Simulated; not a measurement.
## Br on Fe(100): change of the work function

Aim: the work function of Fe(100) at several coverages of Br (hollow site), and the dipole that each adsorbate carries.

Method: plane-wave DFT, PBE, built-in PAW, in the first sound run; inputs show where later runs differ.

## (1) The starting structure

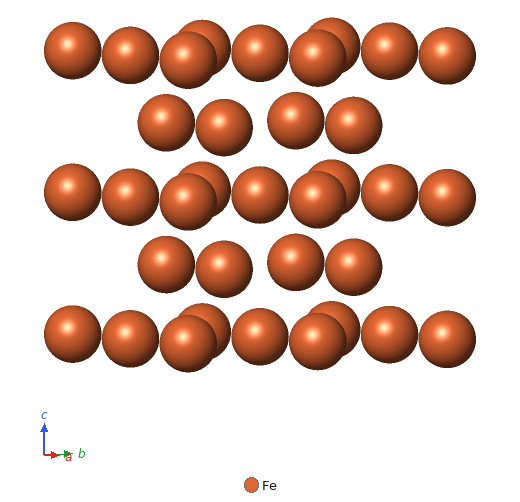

The starting structure, seen from the side, with the c axis up (iron orange). 2×2×1 cells are drawn. Some periodic images of atoms are drawn too.

The cell holds 5 atoms: 5 Fe. Cell: a = 2.870 Å, b = 2.870 Å, c = 23.740 Å, α = 90.0°, β = 90.0°, γ = 90.0°. Vacuum lies along c.

## (2) The clean slab

The bare slab comes first, as the zero from which every change is counted. The two lowest layers are held at bulk places and the upper ones relax. The dipole correction removes the false field that a one-sided slab makes across the periodic vacuum, so each face gets a flat vacuum level of its own.

File input.yaml:

```yaml
crystal:
  lattice:
    - [2.87, 0.0, 0.0]
    - [0.0, 2.87, 0.0]
    - [0.0, 0.0, 23.74]
  atoms:
    - { symbol: Fe, position: [0.0, 0.0, 0.3791069924], spin: 2.5 }
    - { symbol: Fe, position: [0.5, 0.5, 0.4395534962], spin: 2.5 }
    - { symbol: Fe, position: [0.0, 0.0, 0.5], spin: 2.5 }
    - { symbol: Fe, position: [0.5, 0.5, 0.5604465038], spin: 2.5 }
    - { symbol: Fe, position: [0.0, 0.0, 0.6208930076], spin: 2.5 }
magnetization:
  spin_polarized: true
kpoints:
  mp_grid: { grid: [10, 10, 1] }
hamiltonian:
  xc: pbe
scf:
  occupations: { method: fermi_dirac, width: 0.1 }
  convergence: { dr2_threshold: 1.0e-08 }
efield:
  axis: 3
  dipole_correction: true
  ramp_position: 0.97
  ramp_width: 0.06
relax:
  f_tol: 0.02
  max_steps: 60
  constraints: [{ sites: [0, 1] }]
output:
  write_potential: true
  write_density: true
  volumetric_format: npy
```

On the command line:

```bash
$ dft run input.yaml --threads 4 --pin off --max-ram 12288MiB --backend cpu --events-out ev --progress --plain --runs-dir out
```

Numbers of over 12 decimals in the logs are rounded to 6 here.

The log of the run:

```text
Engine: dft, x86_64-unknown-linux-gnu
Pseudopotentials: kind: paw
Pseudopotential: Fe, paw, valence charge 16, recommended cutoff 420 eV (normal), Fe.paw
Functional definition: PBE
  parameter kappa = 0.804
  parameter beta = 0.066725
  exchange = pbe_x(kappa = kappa, mu = beta*pi^2/3)
  correlation = pbe_c(beta = beta)
Crystal: 5 atoms, lattice volume = 195.544 Å³
Basis set: ecut = 420 eV, 3827 PW (Γ), exchange–correlation on 40×40×320 points (8 copies of the dense FFT grid, shifted against one another)
Bands: 56, of which v1, the nominal top of the filled ones, is band 40 counted from 1 (39 counted from 0)
Symmetry: 8 space group operations
k-points: 21 of 100
Non-local potential: Fe, projectors of the file, l = 0: 3, l = 1: 2, l = 2: 3, l = 3: 1
PAW form: soft (Blöchl's): semilocal exchange-correlation on the pseudo side does not see the compensation charge
PAW one-centre angular grid: Fe, 590 points (default); XC on 64 Gauss nodes
Initial density: superposition of atomic densities (neutral atoms: chi_scale 0, normalization atom)
Starting moments: Σ|m| = 12.5 μB on 5 of 5 sites
Initial wavefunctions: pseudopotential atomic-orbital guess
Functional: x = pbe(κ = 0.804, μ = 0.219515), c = pbe(β = 0.066725)
SCF iter   1: F=—  HF=-22399.003503 eV  |F-HF|=—  |Δ(HF+E_count)|=         —  Δρ=4.37e-2 (↑1.80e-2 ↓4.37e-2)  dr2=1.35e1  dr2_m=1.15e0  M=12.634 μB ∫|m|=12.767 μB  β_m=1.00  ethr=3.10e-3  p=0.000 e·Å  D=1.69e-13 V/Å  ΔV_dip=-0.00 eV  dr2_dipole=4.20e-8  V_vac-E_F(+/−)=7.33/7.33 eV  ⟨swp⟩=10.5  Hψ=12217  notcnv=0  defer=27
Mixer restart at iter 1: flushing history
efield: sawtooth ramp at fractional position 0.9700 (set: `efield.ramp_position`, or a place that a band, a saddle search or an elastic batch's reference lends), width 0.0600; the density the first Hamiltonian is built on has a dipole p = 0.000 e·Å; the dipole correction subtracts the counter field D = 1.69e-13 V/Å, which shifts the + side's vacuum level by -0.00 eV against the − side's; the planar-averaged density in the ramp window peaks in size at 5.2e-7 e/Å³
preconditioner: auto → LDOS  [metal: Δε(μ)=0.007 eV  Ē_g=6.349 eV  σ=0.100 eV  W_gap=0.02  n_scr=44 (ndim 8)  ℏωp=16.8 eV  f_vac=0.612  D(μ)=7.07/eV (n_scr^D=62)]
spin=Collinear: LDOS preconditioning applied to the charge; magnetization (m = ρ↑ − ρ↓) channel mixes plain (no charge-response kernel on spin).
SCF iter   2: F=—  HF=-22397.245950 eV  |F-HF|=—  |Δ(HF+E_count)|=    1.76e0  Δρ=1.34e-2 (↑1.34e-2 ↓1.11e-2)  dr2=2.59e0  dr2_m=1.32e-1  M=12.888 μB ∫|m|=13.263 μB  β_m=0.36  ethr=3.10e-3  p=-0.000 e·Å  D=-2.88e-6 V/Å  ΔV_dip=0.00 eV  dr2_dipole=3.54e-10  V_vac-E_F(+/−)=5.73/5.73 eV  ⟨swp⟩=3.1  Hψ=4350  notcnv=0  defer=109
density mixer auto → msr1: a metal under ldos (density of states about μ 2.82 of a free-electron gas's, 44 screened modes)
SCF iter   3: F=—  HF=-22398.654337 eV  |F-HF|=—  |Δ(HF+E_count)|=    1.41e0  Δρ=6.93e-3 (↑6.93e-3 ↓4.42e-3)  dr2=2.25e-1  dr2_m=2.80e-2  M=12.936 μB ∫|m|=13.432 μB  β_m=0.46  ethr=3.10e-3  p=-0.000 e·Å  D=-2.69e-6 V/Å  ΔV_dip=0.00 eV  dr2_dipole=9.99e-11  V_vac-E_F(+/−)=4.59/4.59 eV  ⟨swp⟩=2.8  Hψ=3467  notcnv=0  defer=109
SCF iter   4: F=—  HF=-22399.651566 eV  |F-HF|=—  |Δ(HF+E_count)|=         —  Δρ=7.29e-3 (↑7.29e-3 ↓5.75e-3)  dr2=4.31e-2  dr2_m=6.48e-2  M=13.322 μB ∫|m|=13.873 μB  β_m=0.46  ethr=2.81e-4  p=-0.000 e·Å  D=-2.73e-6 V/Å  ΔV_dip=0.00 eV  dr2_dipole=8.08e-10  V_vac-E_F(+/−)=3.98/3.98 eV  ⟨swp⟩=3.2  Hψ=4234  notcnv=0  defer=104
SCF iter   5: F=—  HF=-22399.843924 eV  |F-HF|=—  |Δ(HF+E_count)|=   1.92e-1  Δρ=3.26e-3 (↑3.26e-3 ↓2.72e-3)  dr2=1.19e-2  dr2_m=1.36e-2  M=13.297 μB ∫|m|=13.869 μB  β_m=0.64  ethr=5.39e-5  p=0.000 e·Å  D=1.64e-7 V/Å  ΔV_dip=-0.00 eV  dr2_dipole=1.98e-10  V_vac-E_F(+/−)=3.79/3.79 eV  ⟨swp⟩=2.6  Hψ=4895  notcnv=0  defer=103
SCF iter   6: F=—  HF=-22399.878917 eV  |F-HF|=—  |Δ(HF+E_count)|=   3.50e-2  Δρ=2.03e-3 (↑2.03e-3 ↓1.44e-3)  dr2=5.84e-3  dr2_m=3.98e-3  M=13.344 μB ∫|m|=13.919 μB  β_m=0.73  ethr=1.49e-5  p=0.000 e·Å  D=4.42e-7 V/Å  ΔV_dip=-0.00 eV  dr2_dipole=3.62e-13  V_vac-E_F(+/−)=3.83/3.83 eV  ⟨swp⟩=2.6  Hψ=4731  notcnv=0  defer=105
SCF iter   7: F=—  HF=-22399.879975 eV  |F-HF|=—  |Δ(HF+E_count)|=   1.06e-3  Δρ=5.22e-4 (↑5.22e-4 ↓3.80e-4)  dr2=5.49e-4  dr2_m=1.84e-4  M=13.333 μB ∫|m|=13.913 μB  β_m=0.76  ethr=7.30e-6  p=0.000 e·Å  D=5.11e-7 V/Å  ΔV_dip=-0.00 eV  dr2_dipole=2.37e-12  V_vac-E_F(+/−)=3.82/3.82 eV  ⟨swp⟩=2.1  Hψ=4009  notcnv=0  defer=105
SCF iter   8: F=—  HF=-22399.880296 eV  |F-HF|=—  |Δ(HF+E_count)|=   3.21e-4  Δρ=2.46e-4 (↑2.46e-4 ↓2.37e-4)  dr2=2.20e-4  dr2_m=3.22e-5  M=13.336 μB ∫|m|=13.918 μB  β_m=0.72  ethr=6.87e-7  p=0.000 e·Å  D=2.51e-7 V/Å  ΔV_dip=-0.00 eV  dr2_dipole=1.37e-11  V_vac-E_F(+/−)=3.83/3.83 eV  ⟨swp⟩=3.4  Hψ=4943  notcnv=0  defer=106
SCF iter   9: F=—  HF=-22399.880313 eV  |F-HF|=—  |Δ(HF+E_count)|=   1.73e-5  Δρ=9.58e-5 (↑8.22e-5 ↓9.58e-5)  dr2=2.78e-5  dr2_m=8.75e-6  M=13.339 μB ∫|m|=13.921 μB  β_m=0.86  ethr=2.75e-7  p=0.000 e·Å  D=8.87e-8 V/Å  ΔV_dip=-0.00 eV  dr2_dipole=1.55e-11  V_vac-E_F(+/−)=3.83/3.83 eV  ⟨swp⟩=2.1  Hψ=3752  notcnv=0  defer=110
SCF iter  10: F=—  HF=-22399.880329 eV  |F-HF|=—  |Δ(HF+E_count)|=   1.57e-5  Δρ=6.14e-5 (↑6.14e-5 ↓2.52e-5)  dr2=1.06e-5  dr2_m=1.01e-6  M=13.340 μB ∫|m|=13.922 μB  β_m=0.75  ethr=3.47e-8  p=0.000 e·Å  D=8.05e-8 V/Å  ΔV_dip=-0.00 eV  dr2_dipole=2.32e-11  V_vac-E_F(+/−)=3.83/3.83 eV  ⟨swp⟩=2.1  Hψ=4072  notcnv=0  defer=110
SCF iter  11: F=—  HF=-22399.880327 eV  |F-HF|=—  |Δ(HF+E_count)|=   2.05e-6  Δρ=3.46e-5 (↑3.46e-5 ↓2.11e-5)  dr2=3.10e-6  dr2_m=4.92e-7  M=13.340 μB ∫|m|=13.922 μB  β_m=0.69  ethr=1.32e-8  p=-0.000 e·Å  D=-2.85e-9 V/Å  ΔV_dip=0.00 eV  dr2_dipole=5.06e-12  V_vac-E_F(+/−)=3.83/3.83 eV  ⟨swp⟩=2.4  Hψ=3920  notcnv=0  defer=110
SCF iter  12: F=—  HF=-22399.880327 eV  |F-HF|=—  |Δ(HF+E_count)|=   2.25e-7  Δρ=4.90e-6 (↑4.75e-6 ↓4.90e-6)  dr2=6.18e-8  dr2_m=2.70e-8  M=13.340 μB ∫|m|=13.922 μB  β_m=0.84  ethr=3.87e-9  p=0.000 e·Å  D=3.51e-8 V/Å  ΔV_dip=-0.00 eV  dr2_dipole=2.66e-12  V_vac-E_F(+/−)=3.84/3.84 eV  ⟨swp⟩=2.8  Hψ=3784  notcnv=0  defer=108
SCF iter  13: F=—  HF=-22399.880327 eV  |F-HF|=—  |Δ(HF+E_count)|=   9.23e-8  Δρ=1.65e-6 (↑1.65e-6 ↓1.07e-6)  dr2=9.77e-9  dr2_m=1.95e-9  M=13.340 μB ∫|m|=13.922 μB  β_m=0.87  ethr=7.72e-11  p=-0.000 e·Å  D=-3.43e-8 V/Å  ΔV_dip=0.00 eV  dr2_dipole=2.86e-12  V_vac-E_F(+/−)=3.84/3.84 eV  ⟨swp⟩=2.9  Hψ=4346  notcnv=0  defer=108
[...]
spin=Collinear: LDOS preconditioning applied to the charge; magnetization (m = ρ↑ − ρ↓) channel mixes plain (no charge-response kernel on spin).
SCF iter   2: F=—  HF=-22399.901306 eV  |F-HF|=—  |Δ(HF+E_count)|=   5.65e-3  Δρ=7.65e-4 (↑7.18e-4 ↓7.65e-4)  dr2=5.65e-3  dr2_m=1.54e-4  M=13.227 μB ∫|m|=13.785 μB  β_m=0.32  ethr=2.71e-5  p=0.001 e·Å  D=5.24e-4 V/Å  ΔV_dip=-0.01 eV  dr2_dipole=6.35e-4  V_vac-E_F(+/−)=3.82/3.83 eV  ⟨swp⟩=2.0  Hψ=3723  notcnv=0  defer=107
density mixer auto → msr1: a metal under ldos (density of states about μ 2.50 of a free-electron gas's, 44 screened modes)
SCF iter   3: F=—  HF=-22399.900967 eV  |F-HF|=—  |Δ(HF+E_count)|=   3.39e-4  Δρ=7.20e-4 (↑7.20e-4 ↓3.88e-4)  dr2=1.64e-3  dr2_m=3.29e-4  M=13.224 μB ∫|m|=13.780 μB  β_m=0.59  ethr=7.06e-6  p=0.001 e·Å  D=5.33e-4 V/Å  ΔV_dip=-0.01 eV  dr2_dipole=2.23e-4  V_vac-E_F(+/−)=3.82/3.83 eV  ⟨swp⟩=1.4  Hψ=2453  notcnv=0  defer=108
SCF iter   4: F=—  HF=-22399.901537 eV  |F-HF|=—  |Δ(HF+E_count)|=   5.70e-4  Δρ=3.39e-4 (↑3.39e-4 ↓1.78e-4)  dr2=2.35e-4  dr2_m=1.05e-4  M=13.220 μB ∫|m|=13.775 μB  β_m=0.69  ethr=2.05e-6  p=-0.000 e·Å  D=-7.00e-5 V/Å  ΔV_dip=0.00 eV  dr2_dipole=7.90e-5  V_vac-E_F(+/−)=3.83/3.83 eV  ⟨swp⟩=2.0  Hψ=3512  notcnv=0  defer=108
SCF iter   5: F=—  HF=-22399.901521 eV  |F-HF|=—  |Δ(HF+E_count)|=   1.63e-5  Δρ=1.20e-4 (↑8.78e-5 ↓1.20e-4)  dr2=3.60e-5  dr2_m=8.21e-6  M=13.220 μB ∫|m|=13.776 μB  β_m=0.72  ethr=2.94e-7  p=-0.001 e·Å  D=-6.31e-4 V/Å  ΔV_dip=0.01 eV  dr2_dipole=3.02e-7  V_vac-E_F(+/−)=3.85/3.83 eV  ⟨swp⟩=2.5  Hψ=4012  notcnv=0  defer=108
SCF iter   6: F=—  HF=-22399.901529 eV  |F-HF|=—  |Δ(HF+E_count)|=   8.21e-6  Δρ=1.37e-4 (↑1.37e-4 ↓4.35e-5)  dr2=3.25e-5  dr2_m=8.17e-6  M=13.219 μB ∫|m|=13.774 μB  β_m=0.62  ethr=4.50e-8  p=-0.001 e·Å  D=-8.21e-4 V/Å  ΔV_dip=0.02 eV  dr2_dipole=1.75e-6  V_vac-E_F(+/−)=3.85/3.83 eV  ⟨swp⟩=2.6  Hψ=4441  notcnv=0  defer=107
SCF iter   7: F=—  HF=-22399.901519 eV  |F-HF|=—  |Δ(HF+E_count)|=   1.03e-5  Δρ=2.52e-5 (↑2.52e-5 ↓1.43e-5)  dr2=9.01e-7  dr2_m=5.90e-7  M=13.220 μB ∫|m|=13.774 μB  β_m=0.75  ethr=4.06e-8  p=-0.001 e·Å  D=-9.66e-4 V/Å  ΔV_dip=0.02 eV  dr2_dipole=1.26e-7  V_vac-E_F(+/−)=3.85/3.83 eV  ⟨swp⟩=2.4  Hψ=3818  notcnv=0  defer=107
SCF iter   8: F=—  HF=-22399.901519 eV  |F-HF|=—  |Δ(HF+E_count)|=   3.89e-7  Δρ=1.53e-5 (↑1.53e-5 ↓1.23e-5)  dr2=8.65e-7  dr2_m=1.17e-7  M=13.220 μB ∫|m|=13.774 μB  β_m=0.63  ethr=1.13e-9  p=-0.001 e·Å  D=-1.03e-3 V/Å  ΔV_dip=0.02 eV  dr2_dipole=2.43e-8  V_vac-E_F(+/−)=3.86/3.83 eV  ⟨swp⟩=2.6  Hψ=4448  notcnv=0  defer=107
SCF iter   9: F=—  HF=-22399.901519 eV  |F-HF|=—  |Δ(HF+E_count)|=   8.37e-8  Δρ=4.37e-6 (↑2.91e-6 ↓4.37e-6)  dr2=6.64e-8  dr2_m=1.32e-8  M=13.220 μB ∫|m|=13.774 μB  β_m=0.62  ethr=1.08e-9  p=-0.001 e·Å  D=-1.05e-3 V/Å  ΔV_dip=0.02 eV  dr2_dipole=5.79e-9  V_vac-E_F(+/−)=3.86/3.83 eV  ⟨swp⟩=2.2  Hψ=3660  notcnv=0  defer=107
SCF iter  10: F=—  HF=-22399.901519 eV  |F-HF|=—  |Δ(HF+E_count)|=   1.80e-8  Δρ=3.85e-6 (↑3.85e-6 ↓1.51e-6)  dr2=3.15e-8  dr2_m=3.97e-9  M=13.220 μB ∫|m|=13.774 μB  β_m=0.51  ethr=8.30e-11  p=-0.001 e·Å  D=-1.05e-3 V/Å  ΔV_dip=0.02 eV  dr2_dipole=2.82e-10  V_vac-E_F(+/−)=3.86/3.83 eV  ⟨swp⟩=2.7  Hψ=4181  notcnv=0  defer=107
SCF iter  11: F=—  HF=-22399.901519 eV  |F-HF|=—  |Δ(HF+E_count)|=   7.31e-9  Δρ=7.36e-7 (↑7.36e-7 ↓6.38e-7)  dr2=1.20e-9  dr2_m=3.54e-10  M=13.220 μB ∫|m|=13.774 μB  β_m=0.50  ethr=3.94e-11  p=-0.001 e·Å  D=-1.06e-3 V/Å  ΔV_dip=0.03 eV  dr2_dipole=1.79e-12  V_vac-E_F(+/−)=3.86/3.83 eV  ⟨swp⟩=2.6  Hψ=3940  notcnv=0  defer=107
SCF iter  12: F=-22399.901519 eV  HF=-22399.901519 eV  |F-HF|=2.85e-9  |Δ(HF+E_count)|=   6.87e-9  Δρ=1.27e-6 (↑3.92e-7 ↓1.27e-6)  dr2=7.23e-9  dr2_m=5.33e-10  M=13.220 μB ∫|m|=13.774 μB  ethr=1.49e-12  p=-0.001 e·Å  D=-1.05e-3 V/Å  ΔV_dip=0.03 eV  dr2_dipole=5.05e-10  V_vac-E_F(+/−)=3.86/3.83 eV  ⟨swp⟩=5.6  Hψ=12961  notcnv=0
SCF 3 converged in 12 iterations: F = -22399.901519 eV  dr2 = 7.23e-9
relax step   3: F+E_penalty+E_count = -22399.90151914 eV  Δ(F+E_penalty+E_count) = -6.180e-3 eV  max|allowed force component| = 1.745e-2 eV/Å  Δτ_max = 0.0544 Å  (12 SCF iters, accepted)
NSCF: frozen V_eff on 21 k-points
the band table was solved once a step of the walk had ended and its energy, with any forces and stress, was formed, with the checks that follow a solve (13229 applications of the Hamiltonian). They found nothing against the state; the energy, forces and stress were not computed again (output.eigenvalues in the input reference)
WARN: The output density's exchange-correlation potential varies sharply where the density is thin. Do not read a vacuum level from v_tot or v_xc, or from such a field of the output density. On a cell that repeats whose density bears no net charge and no dipole along the vacuum's axis use v_es (v_loc + v_h of the components); under efield.dipole_correction with no amplitude use v_es + v_field, which holds any externa [...]
SCF converged after 12 iterations
Magnetization: 13.2196 μB (46.6098 up, 33.3902 down)
Absolute magnetization: 13.7748 μB (∫|ρ↑−ρ↓|, with the PAW one-centre terms)
Spin contamination: 0.2269 ħ² per cell (⟨S²⟩ above its minimum at these occupations)
Per-site moments (μB) at R_I (Å): [(2.971256, 1.025266), (2.378408, 1.021197), (2.502535, 1.021197), (2.306178, 1.004050), (2.917646, 1.004050)]
Free energy (F): -22399.901519 eV
Harris-Foulkes:  -22399.901519 eV  (|F-HF|=2.85e-9)
Internal energy: -22399.717438 eV  (E = F + TS)
E sigma→0 (E₀):  -22399.809478 eV
Entropy (-TS):   -0.184082 eV (-36.816 meV/atom)
Fermi energy:    2.830637 eV
Dipole field:    D = -0.001085 V/Å  (p = -0.001173 e·Å, saw-weighted, corrected)
Work function:   Φ+ = 3.8562 eV   Φ− = 3.8304 eV
Levels:          The Fermi level and band energies are counted from a zero that moves with the ramp; work functions are not
--- Per-component energies (eV) ---
  E_band       = -2318.881883
  E_kinetic    = 1740.074473
  E_local      = -149140.456422  (includes V_loc(G=0)·N_el)
  E_nonlocal   = 1108.494207
  E_hartree    = 73116.069739
  E_xc         = -582.133587
  E_vxc        = -749.021386  (∫ρ·V_xc dr)
  E_paw        = -6841.218718  (= ΣΔE_a)
  E_vpaw       = -1510.109334  (= ΣTr[D̂ρ^β])
  E_aug_tail   = 0.004031  (compensation charges beyond the density's cutoff)
  E_efield     = 0.000001  (sawtooth field / dipole correction)
  E_vefield    = -0.002344  (∫n·V_field dr)
  E_ewald      = 58199.448839
  E_smearing   = -0.184082  (= −TS)
  E_closure    = -0.000000  (closes the sum)
  Σ components = -22399.901519   (vs F -22399.901519, Δ=0.00e0)
--- Forces (eV/Å), atoms counted from 1 ---
  atom   1  Fe    -0.00000000     0.00000000     0.44640979
  atom   2  Fe     0.00000000     0.00000000    -0.44527161
  atom   3  Fe    -0.00000000     0.00000000    -0.00422110
  atom   4  Fe    -0.00000000     0.00000000    -0.01435387
  atom   5  Fe    -0.00000000     0.00000000     0.01744714
  max |Σ_I F_I| component: 1.04e-5 eV/Å
--- Band table (eV; the first three rows and the last of 42) ---
  k-point 0 ↑: bands = [... 36 lower, 0.7054, 0.8088, 0.9244, 1.2657, 1.4139, 1.4694, 1.4694, 1.8781, ... 12 higher]
  k-point 1 ↑: bands = [... 36 lower, 0.9404, 0.9430, 0.9953, 1.1268, 1.4384, 1.4458, 1.7296, 1.8519, ... 12 higher]
  k-point 2 ↑: bands = [... 36 lower, 1.0355, 1.0810, 1.1540, 1.3622, 1.4440, 1.4691, 1.8594, 1.8829, ... 12 higher]
  k-point 20 ↓: bands = [... 36 lower, 4.1769, 4.5081, 4.6201, 4.6580, 4.6787, 4.7452, 4.7685, 4.8144, ... 12 higher]
--- Relaxed structure (3 steps of the walk, 3 accepted, 0 SCFs on fresh bases) ---
  F+E_penalty+E_count = -22399.90151914 eV   max|allowed force component| = 1.745e-2 eV/Å
  atoms:
    - { symbol: Fe, position: [0.0, 0.0, 0.3791069924] }
    - { symbol: Fe, position: [0.5, 0.5, 0.4395534962] }
    - { symbol: Fe, position: [0, 0.0, 0.499278] }
    - { symbol: Fe, position: [0.5, 0.5, 0.559881] }
    - { symbol: Fe, position: [0, 0.0, 0.616492] }
```

Elapsed: 24 s, on 4 threads of Intel Xeon 6975P-C (Granite Rapids), shared host; peak memory 0.8 GiB.

Step by step:

| step | energy less that of the first step (eV) | largest force component (eV/Å) |
| --- | --- | --- |
| 1 | 0.0000 | 0.4526 |
| 2 | -0.0150 | 0.2499 |
| 3 | -0.0212 | 0.0174 |

Forces are held to the 8 operations that the run works with; a distortion that breaks them can't arise in this run.

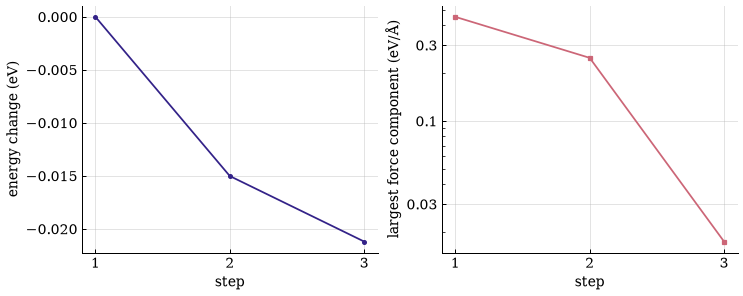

Energy and largest force along the relaxation.

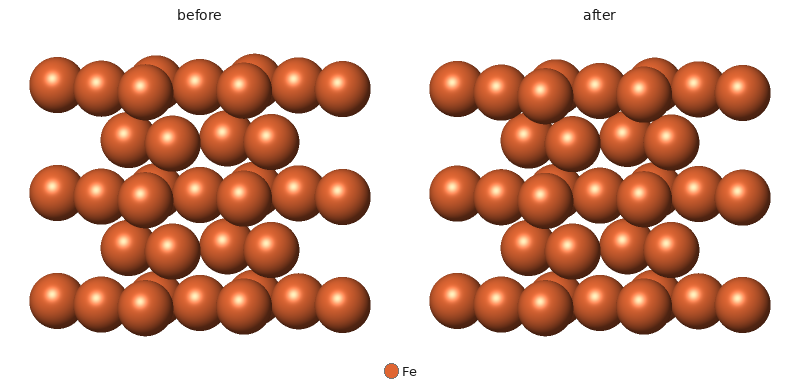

The structure before and after the relaxation, drawn at the same scale.

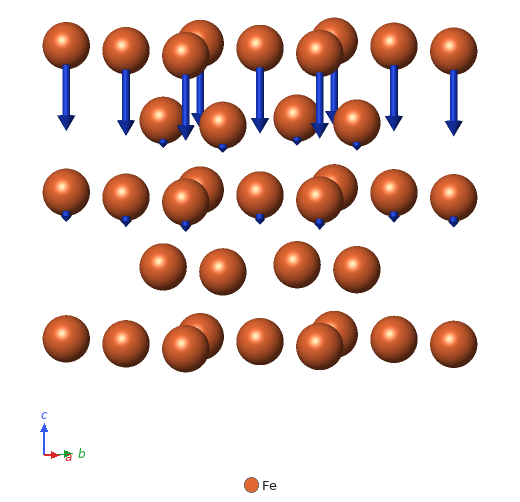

Displacements in the relaxation, exaggerated; the longest in the cell stands for 0.10 Å. 2×2×1 cells are drawn. Some periodic images of atoms are drawn too.

The atoms that moved most (Å):

| atom | dx | dy | dz | length |
| --- | --- | --- | --- | --- |
| Fe5 | 0.000 | 0.000 | -0.104 | 0.104 |
| Fe3 | 0.000 | 0.000 | -0.017 | 0.017 |
| Fe4 | 0.000 | 0.000 | -0.013 | 0.013 |

The relaxed structure:

```xyz
5
Lattice="2.8700 0.0000 0.0000 0.0000 2.8700 0.0000 0.0000 0.0000 23.7400" Properties=species:S:1:pos:R:3
Fe    0.0000    0.0000    9.0000
Fe    1.4350    1.4350   10.4350
Fe    0.0000    0.0000   11.8528
Fe    1.4350    1.4350   13.2916
Fe    0.0000    0.0000   14.6355
```

This step gave:

- energy at zero smearing: -22399.8095 eV
- total moment: 13.22 μB
- site moments: 2.971, 2.378, 2.503, 2.306, 2.918 μB
- work function, upper face: 3.856 eV
- work function, lower face: 3.830 eV
- dipole along the normal: -0.001173 e·Å
- step between the vacuum levels: 0.02577 eV

[end of part 1 of 7]

[Logs are printed without paths, hosts, clocks, repeated set-up lines and the standing remarks that a program may print on its own settings, such as how far it seeks lower states.]

[Hosts, paths, dates, database ids (printed as entryN), source tags and the programs' standing remarks are cut or masked in the printed files.]

[Maps of the electrostatic potential energy from the program leave out the sawtooth potential of an applied field or a dipole correction, so their vacuum need not be flat; planar profiles and work functions include it.]
